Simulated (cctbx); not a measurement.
# Bonding in the diffraction of AgB₂

AgB₂ (space group P6/mmm, No. 191); a = 3.019 Å and c = 4.069 Å. Static structure factors of the conventional cell, from a density by PBE in GPAW (a 550 eV cutoff and 9 × 9 × 6 k-points), are set against those of free spherical atoms at the same places. The geometry is the one relaxed with PBE. The right panel gives the relative changes of the structure factors for X-rays and for electrons, without the weakest reflections.

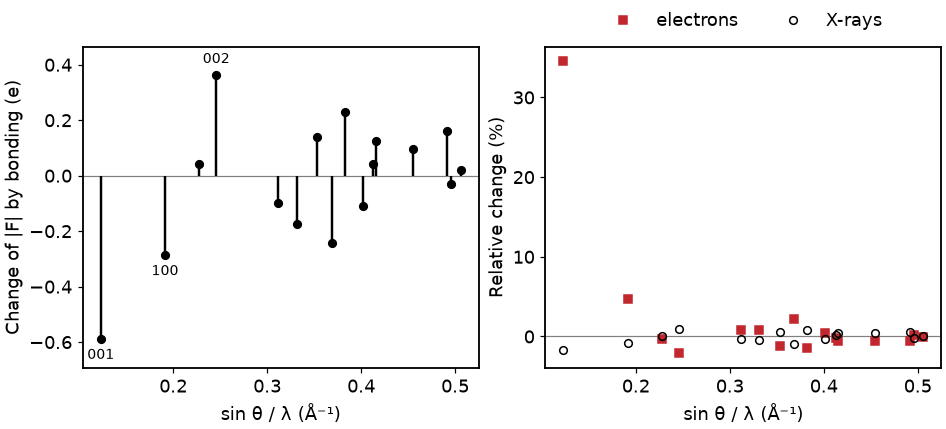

Among the reflections shown the largest change is on 001: |F| goes from 35.29 to 34.70 e, a change of −1.7 %. Electrons feel the nuclei and the electrons together, and at low angles the two nearly cancel, so the same change of density weighs more: for electrons the structure factor of 001 changes by 34.5 %, for X-rays by −1.7 %.

```
reflection  d (Å)  free atoms (e)  crystal (e)  change (e)
       001  4.069           35.29        34.70      −0.590
       100  2.615           35.81        35.52      −0.288
       101  2.200           38.90        38.94       0.040
       002  2.034           39.98        40.34       0.361
       102  1.606           29.86        29.76      −0.100
       110  1.510           34.53        34.35      −0.173
       111  1.415           26.18        26.31       0.138
       003  1.356           25.56        25.32      −0.244
```

The run says nothing on whether this crystal structure is the stable one.

Values given without a source come from calculations.

Wall times in the study that this comes from, which may hold more runs than are used here (AgB2), all on 1 thread of Intel Xeon at 2.80GHz (Skylake/Cascade Lake), shared host:

| program | run | level | atoms | k-mesh | cutoff | wall time |
| --- | --- | --- | --- | --- | --- | --- |
| GPAW | SCF and density | PBE | 3 | 9×9×6 | 550 eV | 41 s |
| cctbx | structure factors | – | – | – | – | 1 s |

Each time is that of one step. Some steps read the files of earlier runs, which need not all be listed here.
